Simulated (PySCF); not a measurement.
C₄H₇FGeO₂

Input file:

```
{"job": {"kind": "uv", "xc": "B3LYP", "basis": "def2-SVPD", "nstates": 8, "ntriplets": 3}, "charge": 0, "multiplicity": 1}
O      1.180031     2.603023     1.076613
C      0.669145     1.689826     0.492233
O     -0.624493     1.748590     0.150303
C     -1.188837     0.665318    -0.559218
C     -1.104702    -0.655533     0.218248
F     -2.158727    -1.455553    -0.180143
C      0.207226    -1.379194    -0.032233
Ge     1.656868    -0.014558     0.104775
H     -0.709739     0.554118    -1.541769
H     -2.238435     0.931665    -0.707502
H     -1.266064    -0.455046     1.285490
H      0.323577    -2.206479     0.667531
H      0.175420    -1.804257    -1.036614
H      2.445201     0.052732    -1.175056
H      2.629116    -0.266660     1.215432
```

Command:

```sh
OMP_NUM_THREADS=1 python probes_run.py task.json out
```

Geometry: GFN2-xTB.

Method: B3LYP/def2-SVPD, SCF density, gas phase in PySCF.

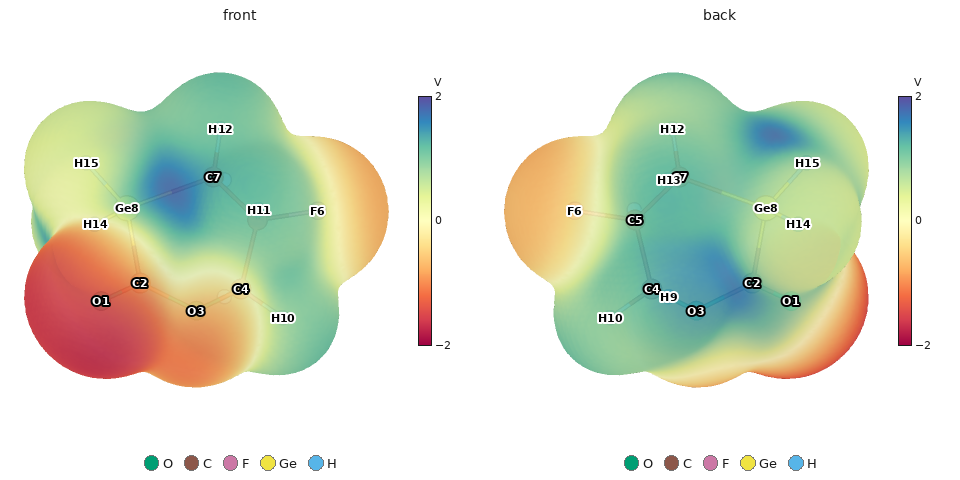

Figure 1. The molecular electrostatic potential painted on the density surface at 0.002 e/bohr³, seen from the front and from behind; the colour scale runs from red (negative) to blue (positive).

Question: Describe the electrostatic potential map.

Answer: The most negative region (about −1.7 V) lies over O1, the most positive (about +1.7 V) over Ge8. O1 is a likely acceptor of a hydrogen bond.

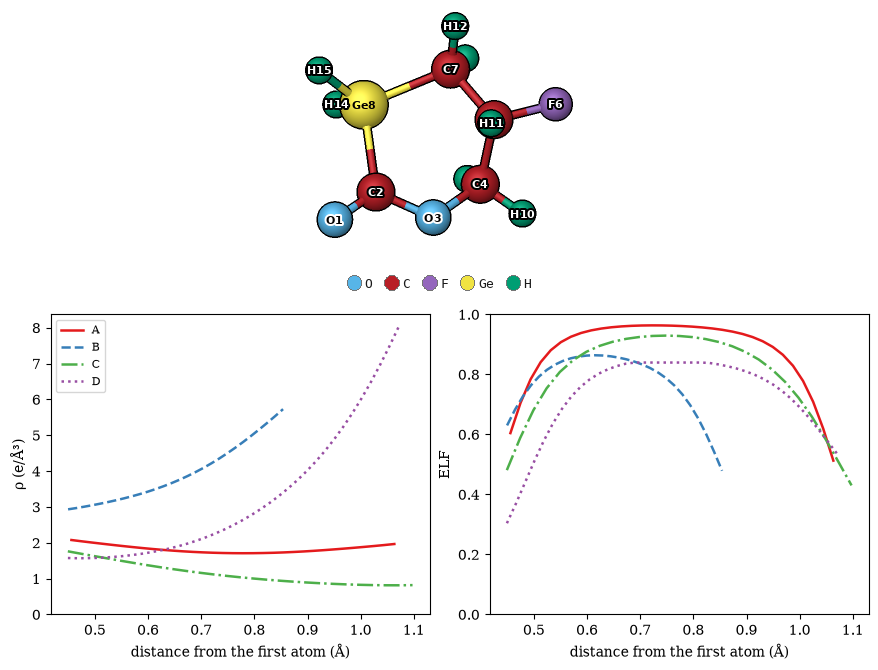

Figure 2. Total electron density and ELF along straight lines between neighbouring atoms. The curves leave out the atomic cores. The structure is drawn too.

Question: Which curve belongs to which contact (C–C, C–F, C–Ge and C–O)? The first atom named is at distance zero.

Answer: Curve A: C–C (1.52 Å): the density is about 1.7 e/Å³ at the midpoint; the ELF peaks at about 0.95 between the atoms (a shared electron pair). Curve B: C–O (1.20 Å): the density is about 3.4 e/Å³ at the midpoint; the ELF peaks at about 0.85 between the atoms; a multiple bond. Curve C: C–Ge (2.00 Å): the density is about 0.83 e/Å³ at the midpoint; the ELF peaks at about 0.95 in the valence shell of C, 0.7 Å from its nucleus, and is about 0.70 at the midpoint. Curve D: C–F (1.38 Å): ρ at the midpoint is about 2.1 e/Å³, with its minimum of 1.6 e/Å³ about 0.5 Å from C; the ELF peaks at about 0.85 between the atoms: a polar covalent bond.

The TDDFT B3LYP/def2-SVPD run behind this (15 atoms in its input) needed 84 s of wall time on one thread of Arm Neoverse V1, with a peak memory of 0.95 GiB. The host was shared, so the time is rough.
